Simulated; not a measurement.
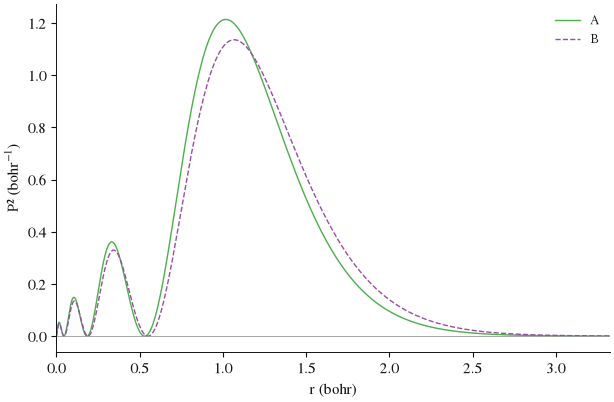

Two nuclei with the same 36 electrons, [Kr], were computed: Nb⁵⁺; Zr⁴⁺. Method: scalar-relativistic Kohn-Sham, LDA (Slater exchange, Perdew-Wang correlation), spin-unpolarised, spherical densities, finite nucleus; computed with the in-house radial solver.

The plot shows P² of the 4s orbital in both runs (large components where relativistic).

Question: Assign A and B.

Answer: A is Nb⁵⁺ (⟨r⟩ = 1.12 bohr, eigenvalue −119.2 eV); B is Zr⁴⁺ (⟨r⟩ = 1.19 bohr, eigenvalue −95.7 eV). The larger nuclear charge pulls the orbital in.

Timing: of two timed runs behind this, the shorter needed 1.8 s of wall time and the longer 3.1 s, on one thread (processor not recorded).
